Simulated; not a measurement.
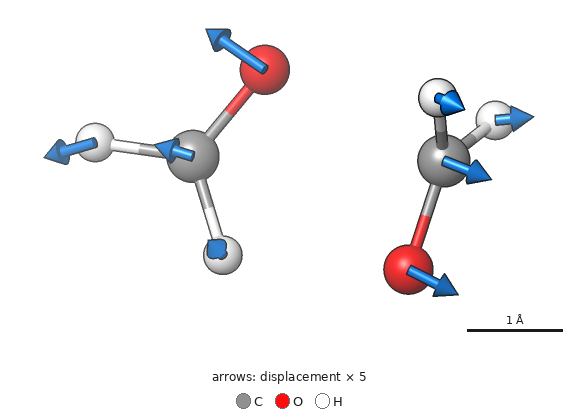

A relaxation of C₂H₄O₂ (coarse preliminary run). The starting structure is drawn; blue arrows show the displacements, 5 times their true length. The two geometries are superimposed by the best rigid fit.

Style: ball-and-stick. Shown at a tilt.

Method: RKS PBE-D4/def2-SVP. Settings: force threshold 0.03 eV/Å; at most 250 steps.

### Describe the change and its energy.

Over 6 geometry steps the energy falls by 13.1 kJ/mol. The largest force component goes from 1.3 to 0.029 eV/Å. The largest move after the best rigid fit is that of an O atom, 0.17 Å. Largest moves by element: O 0.17 Å, H 0.13 Å, C 0.12 Å. Near-neighbour distances that change, for instance: C–H 1.100 → 1.129 Å, C–O 1.197 → 1.213 Å.

Run time: the run behind this (8 atoms in its input) needed 2.1 s of wall time on 4 threads of Intel Xeon 6975P-C. The host was shared, so the time is rough. The program was a development build.
